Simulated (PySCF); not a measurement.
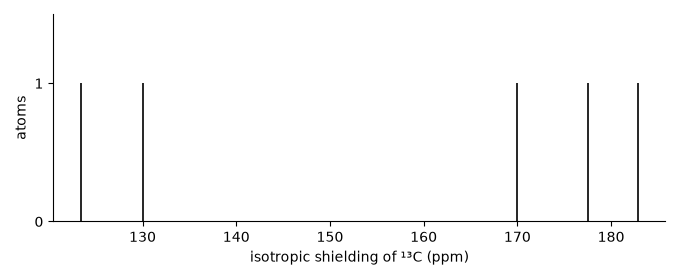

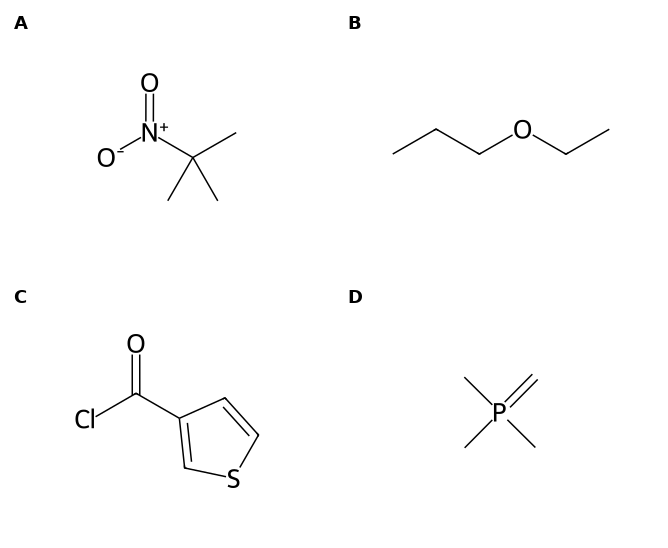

The sticks are computed shieldings of one of the molecules, for one fixed geometry (PBE0-D3(BJ)/def2-SVP) without averaging over rotations. Low shielding means a high chemical shift. Method: GIAO PBE0/6-31G* NMR shielding, non-relativistic, gas phase (PySCF 2.14.0).

**Which molecule gives this pattern?**

B, `CCCOCC`. Its 5 C atoms give lines at 123.4, 130.1, 170.0, 177.5, 182.8 ppm.

Cost: 4 timed runs behind this (PBE0/6-31G* NMR shielding) took 6.7 to 14 s of wall time each, on one thread of various Arm Neoverse and Intel Xeon processors. Shared hosts.
